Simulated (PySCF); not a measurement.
```xyz
5
charge 0, multiplicity 1
Si   -0.0188    0.0162   -0.0332
H    -0.3345    1.2834   -0.7566
H    -0.7283   -1.1232   -0.6865
H     1.4538   -0.2265   -0.0773
H    -0.4619    0.1303    1.3879
```

What structure does this define?

It has 5 atoms: 1 silicon and 4 hydrogen (SiH4). As SMILES it reads `[SiH4]`. Among its groups: Si–H bond. The point group is Td. Coordination: 1 Si tetrahedral.

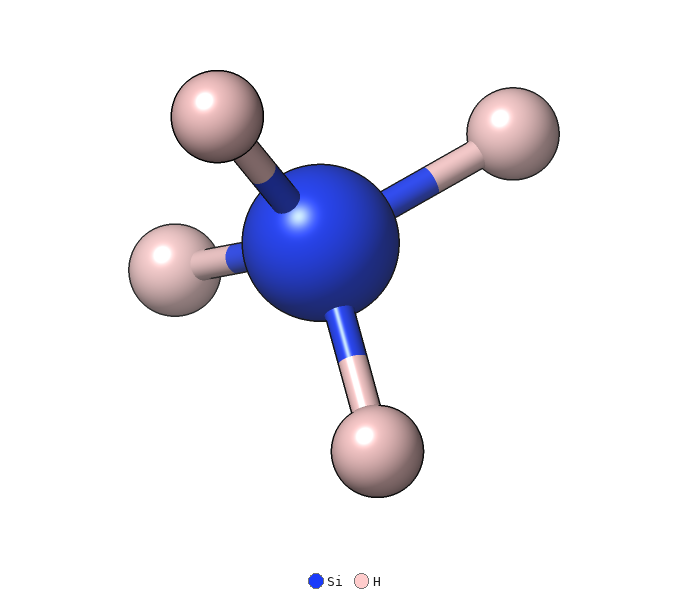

Simulated data, not a measurement (program: PySCF).

Run time: the wB97X-D/pcSseg-1 NMR shielding run behind this (5 atoms in its input) took 0.6 s of wall time on one thread of Intel Xeon 6975P-C, with a peak memory of 0.29 GiB. The host was shared, so the time is rough.
